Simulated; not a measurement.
# Layer-resolved density of states of 12 layers of PbS(110)

The density of states of 12 layers of PbS(110), projected onto the atoms of each layer (LDA, 8 × 6 k-points in the plane). Symbols along the top name the layers, the dashed line is the valence edge. The brightest or darkest 1 % of values share one colour.

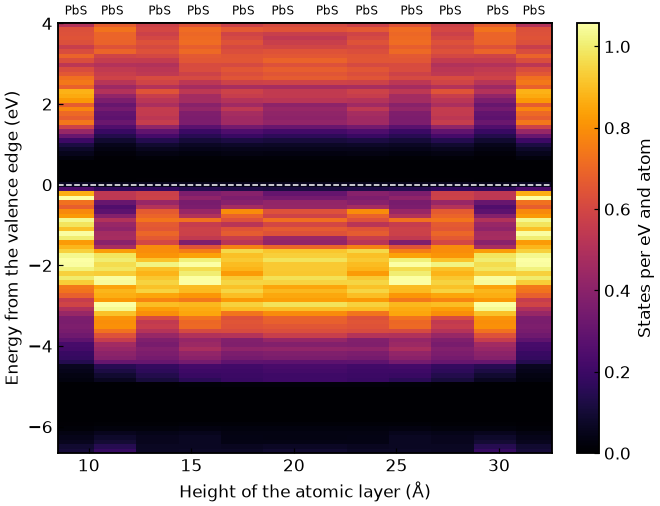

On this mesh of k-points the gap is 0.47 eV, and no layer has states in it. Only some of the empty bands were computed, so the map stops below the last of them and may lack states near its top. Spin–orbit coupling is left out.

The run (SCF and DOS, LDA, PbS, 24 atoms, k-mesh 8×6×1, cutoff 420 eV) took 2.8 min on 4 threads of Arm Neoverse V1, shared host.
